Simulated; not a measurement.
```sh
dft run in.yaml --threads 2 --pin off --events-out ev --progress --plain --max-ram 4352MiB
```

```yaml
crystal:
  periodic: [false, false, false]
  atoms:
    - {symbol: B, position_ang: [-0.144947, 1.702453, -1.157997]}
    - {symbol: B, position_ang: [0.312273, 0.900195, 0.180618]}
    - {symbol: B, position_ang: [0.575155, -0.691960, 0.361618]}
    - {symbol: B, position_ang: [-0.489474, -1.851298, 0.770359]}
    - {symbol: H, position_ang: [-1.306026, 1.884041, -1.400464]}
    - {symbol: H, position_ang: [0.647084, 2.149313, -1.938953]}
    - {symbol: H, position_ang: [0.487136, 1.559612, 1.177494]}
    - {symbol: H, position_ang: [1.714588, -1.043061, 0.167771]}
    - {symbol: H, position_ang: [-0.693858, -2.160331, 1.910373]}
    - {symbol: H, position_ang: [-1.101929, -2.448965, -0.070819]}
basis:
  gaussian: {orbitals: def2-TZVPP}
hamiltonian: {xc: pbe0, dispersion: d4}
output: {orbitals: {seedname: orbitals}}
```

Describe the molecule in this file.

Formula B4H6. This geometry has C2 symmetry. Coordination: 4 B trigonal planar.

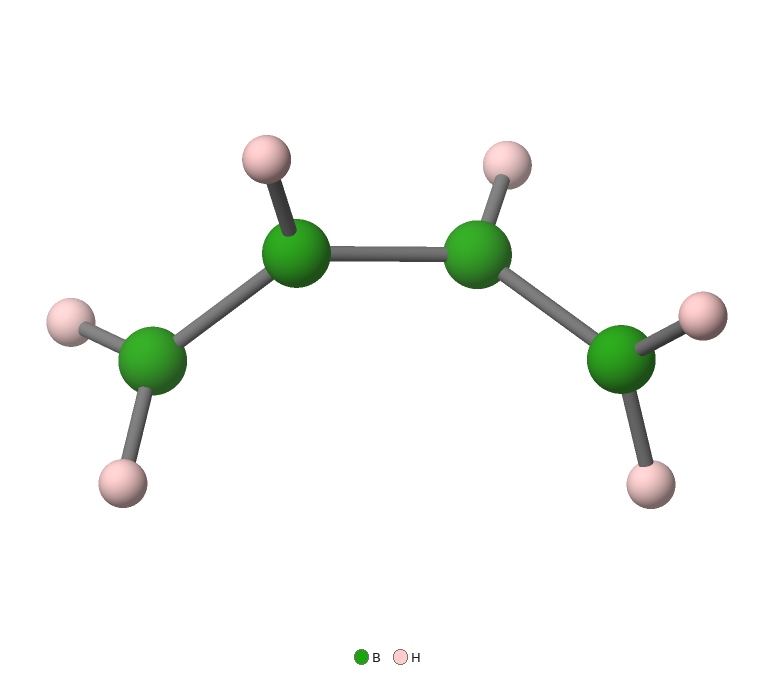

The PBE0-D4/def2-TZVPP run behind this (10 atoms in its input) took 2.6 s of wall time on 2 threads of Arm Neoverse V2. The host was shared, so the time is rough. The program was a development build.
